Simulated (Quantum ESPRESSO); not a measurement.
# Mg2SO (invented, alpha-NaFeO2 type): band edges, effective masses and transport

Aim: where do the bands of Mg2SO (invented, alpha-NaFeO2 type) have their extrema, how heavy are electrons and holes, and what Seebeck coefficient follows?

Calculated with Quantum ESPRESSO 7.5; DFT PBE, scalar-relativistic, plane waves, GBRV ultrasoft pseudopotentials.

## (1) The starting structure

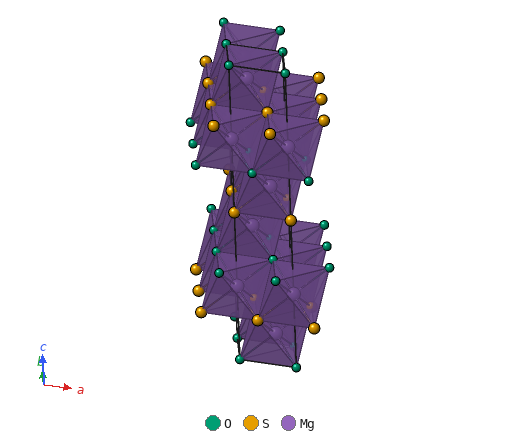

The starting structure, seen slightly off an axis (oxygen teal, sulfur orange, magnesium purple). 1×2×1 cells are drawn. This picture shows the conventional cell, with its axes. Bonds to atoms that aren't drawn are left out. Some periodic images of atoms are drawn too.

## (2) A first look on a coarse mesh

A coarse mesh with broad smearing shows cheaply whether there is a gap and how far the cell is from rest. The later settings follow from it.

probe.in

```
&control
   calculation = 'scf'
   prefix = 'x'
   outdir = './tmp'
   pseudo_dir = './pseudo'
   tprnfor = .true.
   tstress = .true.
   verbosity = 'high'
/
&system
   ibrav = 0
   nat = 4
   ntyp = 3
   ecutwfc = 45.0
   ecutrho = 270.0
   occupations = 'smearing'
   smearing = 'gaussian'
   degauss = 0.01
/
&electrons
   conv_thr = 1.0d-07
   mixing_beta = 0.7
   electron_maxstep = 100
/
ATOMIC_SPECIES
 O      15.9990  O.upf
 S      32.0600  S.upf
 Mg     24.3050  Mg.upf
CELL_PARAMETERS angstrom
     1.654629951    0.955301047    5.403999000
    -1.654629951    0.955301047    5.403999000
     0.000000000   -1.910602095    5.403999000
ATOMIC_POSITIONS crystal
 O      0.000000000   0.000000000   0.000000000
 S      0.500000000   0.500000000   0.500000000
 Mg     0.250000000   0.250000000   0.250000000
 Mg     0.750000000   0.750000000   0.750000000
K_POINTS automatic
 6 6 6 0 0 0
```

Launch:

```sh
$ OMP_NUM_THREADS=1 mpirun -n 4 pw.x -nk 4 -in probe.in > probe.out
```

The log of the run:

```text
Program PWSCF v.7.5

     This program is part of the open-source Quantum ESPRESSO suite
     for quantum simulation of materials; please cite
         "P. Giannozzi et al., J. Phys.:Condens. Matter 21 395502 (2009);
         "P. Giannozzi et al., J. Phys.:Condens. Matter 29 465901 (2017);
         "P. Giannozzi et al., J. Chem. Phys. 152 154105 (2020);
     in publications or presentations arising from this work. More details at

     Message from routine setup:
     using ibrav=0 with symmetry is DISCOURAGED, use correct ibrav instead

     G-vector sticks info
     --------------------
     sticks:   dense  smooth     PW     G-vecs:    dense   smooth      PW
     Sum        1403     933    307                25925    14149    2713

     Using Slab Decomposition

     bravais-lattice index     =            0
     lattice parameter (alat)  =      10.8315  a.u.
     unit-cell volume          =     345.8631 (a.u.)^3
     number of atoms/cell      =            4
     number of atomic types    =            3
     number of electrons       =        32.00
     number of Kohn-Sham states=           20
     kinetic-energy cutoff     =      45.0000  Ry
     charge density cutoff     =     270.0000  Ry
     scf convergence threshold =      1.0E-07
     mixing beta               =       0.7000
     number of iterations used =            8  plain     mixing
     Exchange-correlation=  SLA  PW   PBX  PBC
                           (   1   4   3   4   0   0   0)

     celldm(1)=  10.831544  celldm(2)=   0.000000  celldm(3)=   0.000000
     celldm(4)=   0.000000  celldm(5)=   0.000000  celldm(6)=   0.000000

     crystal axes: (cart. coord. in units of alat)
               a(1) = (   0.288675   0.166667   0.942809 )
               a(2) = (  -0.288675   0.166667   0.942809 )
               a(3) = (   0.000000  -0.333333   0.942809 )

     reciprocal axes: (cart. coord. in units 2 pi/alat)
               b(1) = (  1.732051  1.000000  0.353553 )
               b(2) = ( -1.732051  1.000000  0.353553 )
               b(3) = (  0.000000 -2.000000  0.353553 )

     PseudoPot. # 1 for O  read from file:
     ./pseudo/O.upf
     Pseudo is Ultrasoft + core correction, Zval =  6.0
     Using radial grid of  737 points,  5 beta functions with:
                l(1) =   0
                l(2) =   0
                l(3) =   1
                l(4) =   1
                l(5) =   2
     Q(r) pseudized with  8 coefficients,  rinner =    0.900   0.900   0.900
                                                       0.900   0.900

     PseudoPot. # 2 for S  read from file:
     ./pseudo/S.upf
     Pseudo is Ultrasoft + core correction, Zval =  6.0
     Using radial grid of  907 points,  6 beta functions with:
                l(1) =   0
                l(2) =   0
                l(3) =   1
                l(4) =   1
                l(5) =   2
                l(6) =   2
     Q(r) pseudized with  8 coefficients,  rinner =    1.300   1.300   1.300
                                                       1.300   1.300

     PseudoPot. # 3 for Mg read from file:
     ./pseudo/Mg.upf
     Pseudo is Ultrasoft, Zval = 10.0
     Using radial grid of  821 points,  7 beta functions with:
                l(1) =   0
                l(2) =   0
                l(3) =   0
                l(4) =   1
                l(5) =   1
                l(6) =   2
                l(7) =   2
     Q(r) pseudized with  8 coefficients,  rinner =    1.200   1.200   1.200
                                                       1.200   1.200

     atomic species   valence    mass     pseudopotential
     O                 6.00    15.99900     O ( 1.00)
     S                 6.00    32.06000     S ( 1.00)
     Mg               10.00    24.30500     Mg( 1.00)

     12 Sym. Ops., with inversion, found

                                    s                        frac. trans.

      isym =  1     identity

 cryst.   s( 1) = (     1          0          0      )
                  (     0          1          0      )
                  (     0          0          1      )

 cart.    s( 1) = (  1.0000000  0.0000000  0.0000000 )
                  ( -0.0000000  1.0000000 -0.0000000 )
                  ( -0.0000000 -0.0000000  1.0000000 )

      isym =  2     180 deg rotation - cart. axis [1,0,0]

 cryst.   s( 2) = (     0         -1          0      )
                  (    -1          0          0      )
                  (     0          0         -1      )

 cart.    s( 2) = (  1.0000000 -0.0000000 -0.0000000 )
                  (  0.0000000 -1.0000000  0.0000000 )
                  (  0.0000000  0.0000000 -1.0000000 )

      isym =  3     120 deg rotation - cryst. axis [0,0,1]

 cryst.   s( 3) = (     0          1          0      )
                  (     0          0          1      )
                  (     1          0          0      )

 cart.    s( 3) = ( -0.5000000 -0.8660254 -0.0000000 )
                  (  0.8660254 -0.5000000 -0.0000000 )
                  ( -0.0000000  0.0000000  1.0000000 )

      isym =  4     120 deg rotation - cryst. axis [0,0,-1]

 cryst.   s( 4) = (     0          0          1      )
                  (     1          0          0      )
                  (     0          1          0      )

 cart.    s( 4) = ( -0.5000000  0.8660254  0.0000000 )
                  ( -0.8660254 -0.5000000 -0.0000000 )
                  ( -0.0000000  0.0000000  1.0000000 )

      isym =  5     180 deg rotation - cryst. axis [0,1,0]

 cryst.   s( 5) = (    -1          0          0      )
[...]
cart.    s( 5) = ( -0.5000000 -0.8660254 -0.0000000 )
[...]
isym =  6     180 deg rotation - cryst. axis [1,1,0]

 cryst.   s( 6) = (     0          0         -1      )
[...]
cart.    s( 6) = ( -0.5000000  0.8660254  0.0000000 )
[...]
isym =  7     inversion

 cryst.   s( 7) = (    -1          0          0      )
[...]
cart.    s( 7) = ( -1.0000000 -0.0000000 -0.0000000 )
[...]
isym =  8     inv. 180 deg rotation - cart. axis [1,0,0]

 cryst.   s( 8) = (     0          1          0      )
[...]
cart.    s( 8) = ( -1.0000000  0.0000000  0.0000000 )
[...]
isym =  9     inv. 120 deg rotation - cryst. axis [0,0,1]

 cryst.   s( 9) = (     0         -1          0      )
[...]
cart.    s( 9) = (  0.5000000  0.8660254  0.0000000 )
[...]
isym = 10     inv. 120 deg rotation - cryst. axis [0,0,-1]

[...]
k =-0.2887-0.1667 0.2946 (  1780 PWs)   bands (ev):

[...]
k =-0.2887 1.5000 0.0000 (  1753 PWs)   bands (ev):

[...]
k =-0.2887 1.1667 0.0589 (  1758 PWs)   bands (ev):

[...]
k =-0.2887 0.8333 0.1179 (  1758 PWs)   bands (ev):

[...]
k = 1.1547 0.6667-0.2946 (  1759 PWs)   bands (ev):

[...]
k = 1.1547 0.3333-0.2357 (  1765 PWs)   bands (ev):

[...]
k = 1.1547-0.0000-0.1768 (  1764 PWs)   bands (ev):

[...]
occupation numbers
[...]
k = 0.8660 0.5000-0.1768 (  1765 PWs)   bands (ev):

[...]
occupation numbers
[...]
k =-0.0000 0.0000 0.3536 (  1777 PWs)   bands (ev):

[...]
occupation numbers
[...]
k =-0.0000 1.6667 0.0589 (  1764 PWs)   bands (ev):

[...]
occupation numbers
[...]
k =-0.0000 1.3333 0.1179 (  1740 PWs)   bands (ev):

[...]
12.7820  13.0958  15.1604  16.0553

     occupation numbers
[...]
0.0000   0.0000   0.0000   0.0000

          k = 1.4434 0.8333-0.2357 (  1762 PWs)   bands (ev):

[...]
13.4017  14.1807  15.2451  16.2268

     occupation numbers
[...]
0.0000   0.0000   0.0000   0.0000

          k = 1.4434 0.5000-0.1768 (  1754 PWs)   bands (ev):

   -66.3891 -66.3890 -33.1757 -33.1732 -33.1647 -33.1637 -33.1613 -33.1612
    -8.0747  -5.0934   3.6389   3.8120   5.7267   6.1675   6.5299   6.6821
    13.5583  14.7047  14.8508  16.0860

     occupation numbers
     1.0000   1.0000   1.0000   1.0000   1.0000   1.0000   1.0000   1.0000
     1.0000   1.0000   1.0000   1.0000   1.0000   1.0000   1.0000   1.0000
     0.0000   0.0000   0.0000   0.0000

          k = 0.0000 0.0000-0.5303 (  1780 PWs)   bands (ev):

   -66.3900 -66.3897 -33.1727 -33.1683 -33.1585 -33.1585 -33.1581 -33.1581
    -8.3443  -5.9660   3.5047   5.5389   7.0554   7.0554   7.3643   7.3643
    12.8401  13.7956  15.7014  15.8485

     occupation numbers
     1.0000   1.0000   1.0000   1.0000   1.0000   1.0000   1.0000   1.0000
     1.0000   1.0000   1.0000   1.0000   1.0000   1.0000   1.0000   1.0000
     0.0000   0.0000   0.0000   0.0000

     the Fermi energy is     9.4407 ev

!    total energy              =    -307.38722979 Ry
     estimated scf accuracy    <          2.9E-09 Ry
     smearing contrib. (-TS)   =      -0.00000000 Ry
     internal energy E=F+TS    =    -307.38722979 Ry

     The total energy is F=E-TS. E is the sum of the following terms:
     one-electron contribution =    -187.49330806 Ry
     hartree contribution      =     100.71336553 Ry
     xc contribution           =     -50.02472005 Ry
     ewald contribution        =    -170.58256721 Ry

     convergence has been achieved in   8 iterations

     Forces acting on atoms (cartesian axes, Ry/au):

     atom    1 type  1   force =    -0.00000000   -0.00000000    0.00000000
     atom    2 type  2   force =     0.00000000    0.00000000   -0.00000000
     atom    3 type  3   force =    -0.00000000   -0.00000000    0.13459343
     atom    4 type  3   force =     0.00000000    0.00000000   -0.13459343
     The non-local contrib.  to forces
     atom    1 type  1   force =     0.00000000   -0.00000000   -0.00000000
     atom    2 type  2   force =    -0.00000000   -0.00000000   -0.00000000
     atom    3 type  3   force =    -0.00000000    0.00000000    0.06730970
     atom    4 type  3   force =     0.00000000   -0.00000000   -0.06730970
     The ionic contribution  to forces
     atom    1 type  1   force =     0.00000000   -0.00000000    0.00000000
     atom    2 type  2   force =    -0.00000000   -0.00000000    0.00000000
     atom    3 type  3   force =    -0.00000000   -0.00000000    0.00000000
     atom    4 type  3   force =    -0.00000000   -0.00000000    0.00000000
     The local contribution  to forces
     atom    1 type  1   force =    -0.00000000   -0.00000000    0.00000000
     atom    2 type  2   force =     0.00000000    0.00000000    0.00000000
     atom    3 type  3   force =    -0.00000000    0.00000000    0.06750857
     atom    4 type  3   force =     0.00000000   -0.00000000   -0.06750857
     The core correction contribution to forces
[...]
The Hubbard contrib.    to forces
     atom    1 type  1   force =     0.00000000    0.00000000    0.00000000
     atom    2 type  2   force =     0.00000000    0.00000000    0.00000000
     atom    3 type  3   force =     0.00000000    0.00000000    0.00000000
     atom    4 type  3   force =     0.00000000    0.00000000    0.00000000
     The SCF correction term to forces
     atom    1 type  1   force =    -0.00000000   -0.00000000    0.00000000
     atom    2 type  2   force =    -0.00000000   -0.00000000    0.00000000
     atom    3 type  3   force =    -0.00000000    0.00000000   -0.00022484
     atom    4 type  3   force =    -0.00000000   -0.00000000    0.00022484

     Total force =     0.190344     Total SCF correction =     0.000318

     Computing stress (Cartesian axis) and pressure

          total   stress  (Ry/bohr**3)                   (kbar)     P=      115.75
   0.00085564  -0.00000000   0.00000000          125.87       -0.00        0.00
  -0.00000000   0.00085564   0.00000000           -0.00      125.87        0.00
  -0.00000000   0.00000000   0.00064926           -0.00        0.00       95.51

     kinetic stress (kbar)  15595.88      0.00     -0.00
                                0.00  15595.88      0.00
                               -0.00      0.00  15573.14

     local   stress (kbar)  -5411.53      0.00      0.00
                                0.00  -5411.53      0.00
                                0.00      0.00  -5406.06

     nonloc. stress (kbar)   6222.05     -0.00     -0.00
                                0.00   6222.05      0.00
                               -0.00      0.00   6216.81

     hartree stress (kbar)  14281.18     -0.00     -0.00
                               -0.00  14281.18     -0.00
                               -0.00     -0.00  14273.81

     exc-cor stress (kbar)  -4598.85      0.00     -0.00
                                0.00  -4598.85     -0.00
                               -0.00     -0.00  -4599.87

     corecor stress (kbar)  -1778.37     -0.00      0.00
                               -0.00  -1778.37      0.00
                                0.00      0.00  -1777.84

     ewald   stress (kbar) -24184.48     -0.00     -0.00
                               -0.00 -24184.48     -0.00
                               -0.00     -0.00 -24184.48

     hubbard stress (kbar)      0.00      0.00      0.00
                                0.00      0.00      0.00
                                0.00      0.00      0.00

     DFT-D   stress (kbar)      0.00      0.00      0.00
[...]
XDM     stress (kbar)      0.00      0.00      0.00
[...]
dft-nl  stress (kbar)      0.00      0.00      0.00
                                0.00      0.00      0.00
                                0.00      0.00      0.00

     TS-vdW  stress (kbar)      0.00      0.00      0.00
                                0.00      0.00      0.00
                                0.00      0.00      0.00

     MDB     stress (kbar)      0.00      0.00      0.00
                                0.00      0.00      0.00
                                0.00      0.00      0.00

     3D-RISM stress (kbar)      0.00      0.00      0.00
                                0.00      0.00      0.00
                                0.00      0.00      0.00

     Writing all to output data dir ./tmp/x.save/ :
     XML data file, charge density, pseudopotentials, collected wavefunctions

   JOB DONE.
```

Elapsed: 13 s, on 4 MPI ranks of Arm Neoverse V1, shared host; peak memory 0.1 GiB.

This step gave:

| Item | Value |
| --- | --- |
| free energy | -4182.2163 eV |
| energy per atom | -1045.5541 eV |
| volume per atom | 12.81 Å³ |
| pressure | 11.58 GPa |
| gap on the ground-state mesh | 3.128 eV |

Force by atom:

```csv
atom,x (eV/Å),y (eV/Å),z (eV/Å),size
O1,0.00,0.00,0.00,0.00
S2,0.00,0.00,0.00,0.00
Mg3,0.00,0.00,3.46,3.46
Mg4,0.00,0.00,-3.46,3.46
```

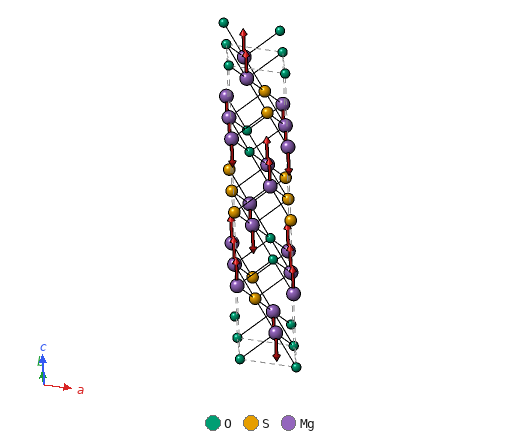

Force as arrows, the longest 3.46 eV/Å. Bonds to atoms that aren't drawn are left out. 1×2×1 conventional cells are drawn. Some periodic images of atoms are drawn too.

The cell starts compressed (11.6 GPa), and the mesh shows a gap of 3.13 eV.

[end of part 1 of 6]

[Launcher and loader lines and one remark on files are left out of these logs.]

[Logs are printed without paths, hosts, clocks, repeated set-up lines and the standing remarks that a program may print on its own settings, such as how far it seeks lower states.]

[Hosts, paths, dates, database ids (printed as entryN), source tags and the programs' standing remarks are cut or masked in the printed files.]
